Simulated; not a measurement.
# Calculations on AlH4F

### Relaxation

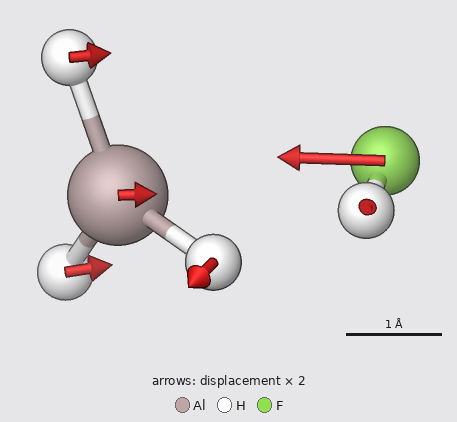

A relaxation of AlH4F. The starting structure is drawn; red arrows show the displacements, 2 times their true length. The two geometries are superimposed by the best rigid fit.

The picture is a ball-and-stick view, seen at a tilt.

The run was meant to prepare an end point of a later path (reaction) calculation, from a guessed geometry; whether the relaxed structure still is that end point isn't judged here.

Level of theory: RKS B3LYP/def2-TZVP.

Input
```yaml
crystal:
  periodic: [false, false, false]
  atoms:
    - { symbol: Al, position_ang: [-0.005079, 0.237105, -0.076894] }
    - { symbol: H, position_ang: [0.002631, 0.21687, 1.493981] }
    - { symbol: H, position_ang: [1.371877, 0.3277, -0.837952] }
    - { symbol: H, position_ang: [-1.390996, 0.284582, -0.825332] }
    - { symbol: F, position_ang: [0.080825, -2.346019, 1.204368] }
    - { symbol: H, position_ang: [0.068542, -1.618737, 1.783829] }
basis:
  gaussian: { orbitals: def2-TZVP }
hamiltonian:
  xc: b3lyp
relax:
  f_tol: 0.03
  max_steps: 50
```

Run as
```bash
dft run input.yaml --threads 2 --pin off --max-ram 3072MiB --backend cpu --events-out ev --progress --plain --runs-dir out
```

**Which element moves most?**

Fluorine: up to 0.57 Å, against 0.28 Å for hydrogen.

**Describe the change and its energy.**

The energy falls by 0.173 eV in 11 geometry steps. The largest force component goes from 0.36 to 0.0071 eV/Å. The largest move after the best rigid fit is that of F5, 0.57 Å. Largest moves by element: F 0.57 Å, H 0.28 Å, Al 0.21 Å. Some distances before and after: Al1–F5 2.885 → 2.139 Å, Al1–H2 1.571 → 1.603 Å, F5–H6 0.930 → 0.938 Å. New bonds form, among them: Al1–F5 (2.88 → 2.14 Å). The run took 13 s on 2 threads of Arm Neoverse V1, on a shared host, peak memory 0.13 GiB.

### Relaxation

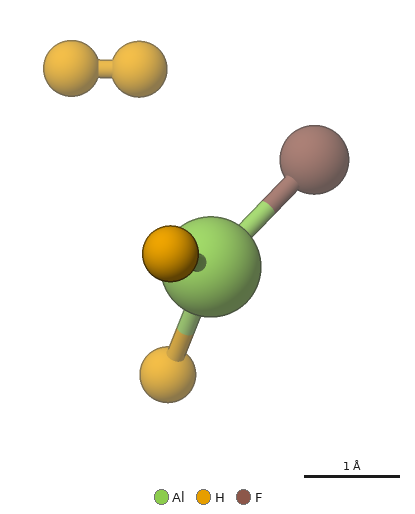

This is the input geometry for a relaxation of AlH4F. Style: ball-and-stick. Shown from a free direction.

The run was meant to prepare an end point of a later path (reaction) calculation, from a guessed geometry; whether the relaxed structure still is that end point isn't judged here.

All numbers below come from RKS B3LYP/def2-TZVP.

Input
```yaml
crystal:
  periodic: [false, false, false]
  atoms:
    - { symbol: Al, position_ang: [0.018803, -0.477661, -0.413843] }
    - { symbol: H, position_ang: [0.012092, -0.038895, 2.309788] }
    - { symbol: H, position_ang: [1.403492, 0.167738, -0.764039] }
    - { symbol: H, position_ang: [-1.388109, 0.122416, -0.756611] }
    - { symbol: F, position_ang: [0.047233, -1.97844, 0.333894] }
    - { symbol: H, position_ang: [0.034289, -0.693659, 2.032811] }
basis:
  gaussian: { orbitals: def2-TZVP }
hamiltonian:
  xc: b3lyp
relax:
  f_tol: 0.03
  max_steps: 50
output:
  orbitals: {}
```

Run as
```bash
dft run input.yaml --threads 2 --pin off --max-ram 3072MiB --backend cpu --events-out ev --progress --plain --runs-dir out
```

Predict the outcome.

The energy falls by 0.101 eV in 8 accepted moves (9 points after the start). The largest force component goes from 1.4 to 0.0052 eV/Å. The line search rejected the trial step at point 5 of the run, counted from 0. The atom that moves furthest after the best rigid fit is F5 (0.40 Å). Largest moves by element: F 0.40 Å, H 0.31 Å, Al 0.11 Å. Near-neighbour distances that change, for instance: H2–H6 0.711 → 0.748 Å, Al1–F5 1.677 → 1.660 Å.

The structure at the end:

```xyz
6

Al    0.0206   -0.5553   -0.3427
H     0.0114    0.1581    2.0641
H     1.4035    0.1574   -0.5546
H    -1.3869    0.1098   -0.5468
F     0.0494   -2.1823   -0.0154
H     0.0298   -0.5862    2.1374
```

After the run, drawn alike:

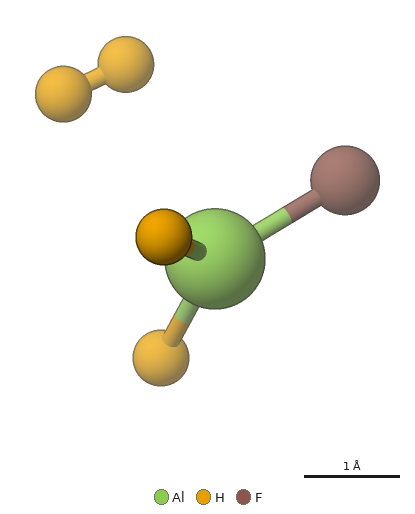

### Path

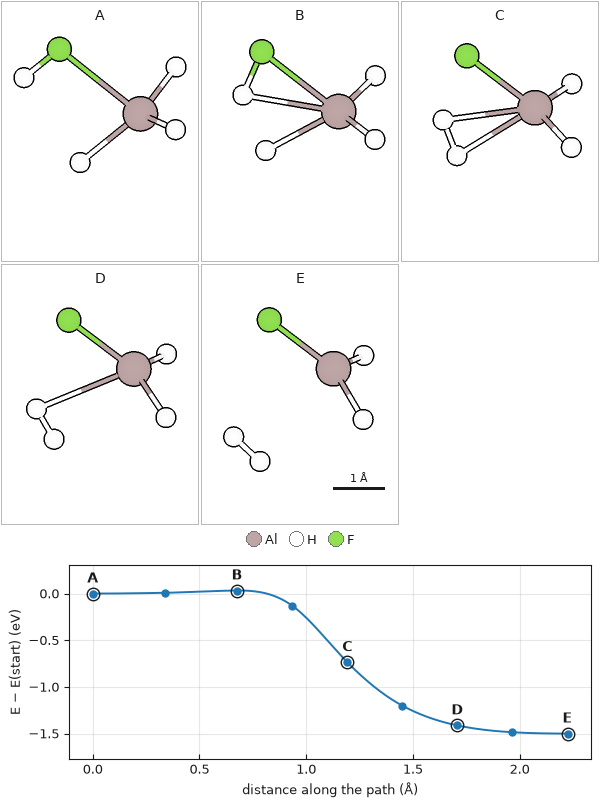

A search for the minimum-energy path of AlH4F by the nudged elastic band. Images are numbered from 0 (start) to 8 (end). Frames A to E are images 0, 2, 4, 6, 8. Style: ball-and-stick. Shown from a free direction.

Theory: RKS B3LYP/def2-TZVP. Settings: 7 movable images; climbing image; force threshold 0.05 eV/Å; iteration limit 60; starting path through a guess of the saddle point.

### What happens along the path, and what is the barrier?

Breaking: Al–H (1.60 → 2.51 Å), F–H (0.94 → 2.68 Å). Forming: H–H (2.18 → 0.75 Å). The energy climbs by 0.03 eV to image 2 and then falls by 1.53 eV, so the end point sits at −1.50 eV. The band converged in 9 iterations. The largest component of the band force went from 3.6 to 0.037 eV/Å. The climbing image converged on the top of the path. Its vibrational analysis gives one imaginary mode (418i cm⁻¹), as a transition state must have.

The run took 67 s on 2 threads of Arm Neoverse V1, with other jobs on the host, peak memory 0.14 GiB.
